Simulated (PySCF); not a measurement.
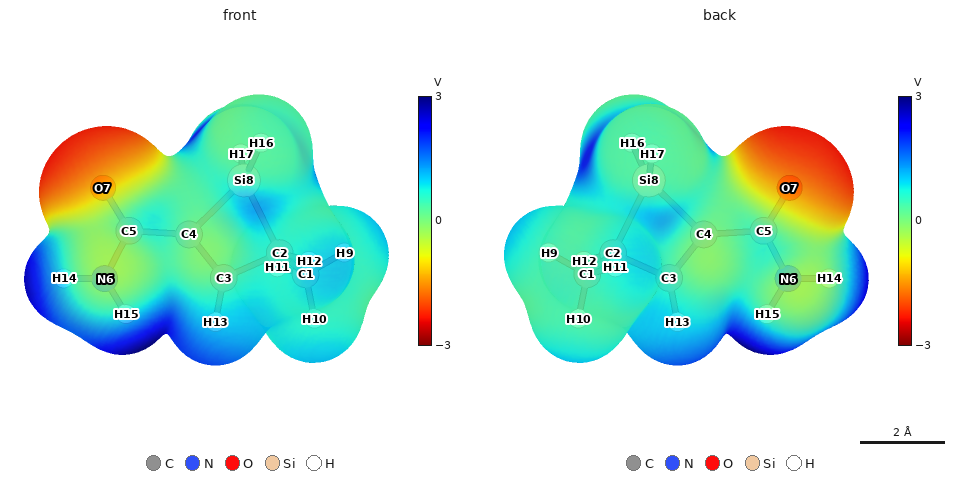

C5H9NOSi. The molecular electrostatic potential painted on the density surface at 0.004 e/bohr³, seen from the front and from behind; red is negative and blue positive.

Geometry: GFN2-xTB.

Level of theory: CAM-B3LYP/def2-SVPD, SCF density, gas phase (PySCF).

```xyz
17

C    -2.4555    0.4098   -0.5007
C    -1.2777    0.4832    0.4620
C     0.0438    0.7421   -0.2105
C     0.8277   -0.2882    0.1449
C     2.2181   -0.6241   -0.1833
N     2.9349    0.3574   -0.7923
O     2.7058   -1.7076    0.0775
Si   -0.5107   -1.1696    1.1534
H    -3.3657    0.1474    0.0335
H    -2.6147    1.3680   -0.9957
H    -2.2746   -0.3434   -1.2646
H    -1.4903    1.2511    1.2111
H     0.2489    1.5850   -0.8571
H     3.8924    0.1764   -1.0425
H     2.5354    1.2512   -1.0097
H    -0.3422   -1.2443    2.6015
H    -1.0826   -2.3821    0.5795
```

**Where is the surface potential most negative and most positive?**

The most negative region (about −2.3 V, or −53 kcal/mol for a unit charge) lies over O7, the most positive (about +2.9 V, or +67 kcal/mol for a unit charge) over H15. O7 is a likely acceptor of a hydrogen bond.

**What dipole moment does the calculation give?**

Its dipole moment is 4.17 D.

Run time: the TDDFT CAM-B3LYP/def2-SVPD run behind this (17 atoms in its input) needed 84 s on one thread of Arm Neoverse V1, with a peak memory of 1.1 GiB. The host was shared with other jobs.
